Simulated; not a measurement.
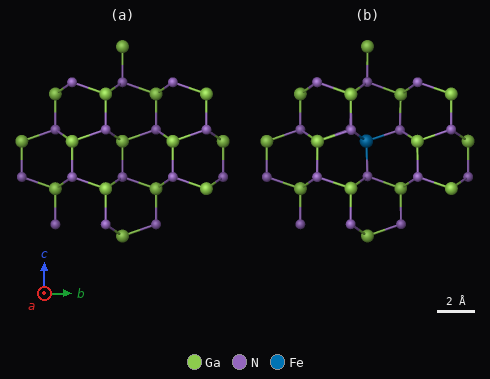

Left: perfect GaN. Right: the same region with one point defect, after relaxing the atoms in a supercell of 96 sites. The picture is a ball-and-stick view of the atoms within 6.0 Å of one point, in a slice 4.2 Å thick across the line of sight, seen along the a axis.

Computed with DFT, PBEsol, PAW, plane waves. (plane-wave cutoff 420 eV; k-point mesh 1 × 1 × 1; mesh shifted by (0.25, 0.25, 0.25); no spin polarisation) Fermi-Dirac smearing of 0.01 eV. A uniform background neutralises the charged cell. The axes drawn are those of the host's conventional cell.

**What kind of defect was made?**

A gallium atom is replaced by iron.

The charge state of the cell is −1.

**What does the relaxation do around it?**

In the host the Ga atom has 4 N at 1.95 Å; the Fe atom ends with 4 N at 1.91 to 1.93 Å. Of the host's atoms, a nitrogen atom moves furthest from its site, by 0.07 Å. The Fe atom itself moves 0.09 Å from where it was put.

Limits of the set-up: an element that often carries a moment was run without spin polarisation; the cell is charged, on a uniform background, and energies carry no finite-size correction.

The PBEsol relaxation behind this (96 atoms in its input) took 12 s on one NVIDIA GB300 GPU, with 8 threads of Arm Neoverse V2. Command: `dft run in.yaml --threads 8 --pin off --max-ram 118750MiB --runs-dir r --events-out ev --progress --plain --backend cuda --devices 0,`. The machine was shared with other jobs. The program was a development build.
